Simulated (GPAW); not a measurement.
# Transmission: one Mg atom in a carbon chain

The transmission of one Mg atom in a carbon chain, at zero bias (LDA in GPAW, DZP basis). The grey steps count the channels that the perfect lead has open at each energy, the most that could pass. The atoms stand where they were built, without relaxation. Both spins are treated alike.

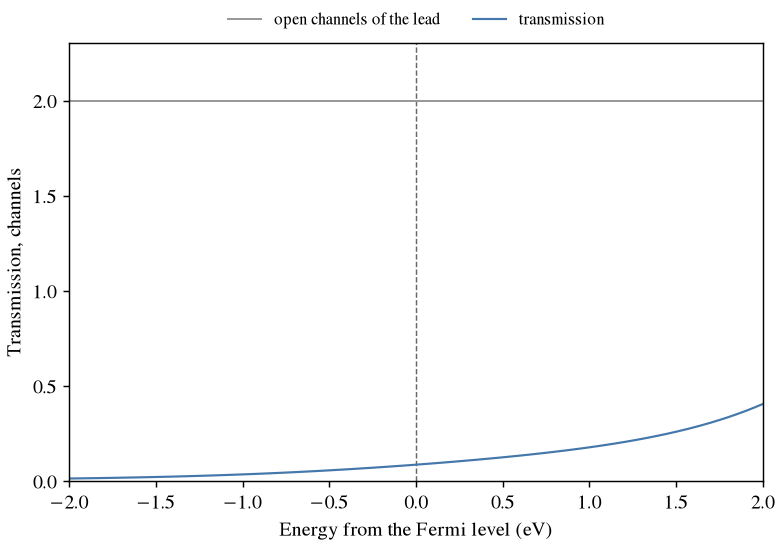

At the Fermi level the lead offers two channels for each spin, of which 0.0858 gets through. That makes a conductance of 0.0858 G₀ (G₀ = 2e²/h). The leads are straight, evenly spaced chains, which a free chain of such atoms needn't be.

Values given without a source come from calculations.

Measured cost: 37 s on 1 thread of Arm Neoverse N1, shared host (GPAW, transmission, LDA, LCAO, MgC12, 13 atoms, k-mesh 1×1×4, basis dzp, transverse mesh 1×1).
